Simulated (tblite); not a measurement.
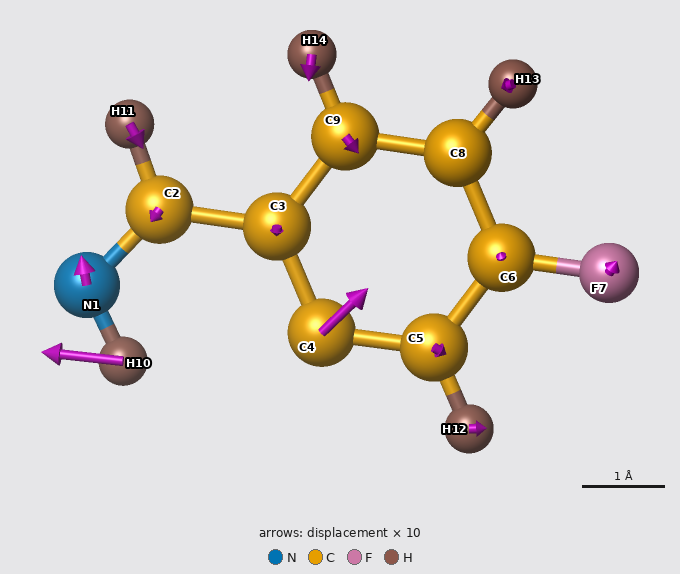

A relaxation of C$_{7}$H$_{5}$FN (multiplicity 2). The starting structure is drawn; purple arrows show the displacements, 10 times their true length. The two geometries are superimposed by the best rigid fit.

A ball-and-stick model, seen at a tilt.

The calculation used tblite, GFN2-xTB geometry optimisation, gas phase. 

Question: What did the optimiser do to the structure, and how much energy did it gain?

Answer: The largest move after the best rigid fit is that of H10, 0.10 Å. Largest moves by element: H 0.10 Å, C 0.08 Å, N 0.04 Å, F 0.02 Å. Near-neighbour distances that change, for instance: N1–C2 1.296 → 1.257 Å, C3–C4 1.411 → 1.373 Å, C4–C5 1.393 → 1.359 Å, C2–H11 1.111 → 1.087 Å. Among the angles between lasting bonds that change: C3–C4–C5 119.7° → 126.0°, C4–C3–C9 120.1° → 116.0°, C2–N1–H10 110.8° → 114.7°. The energy falls by 4.61 kcal/mol in 27 geometry steps. Cost: 0.12 s on 1 thread of Arm Neoverse V2 (shared host).
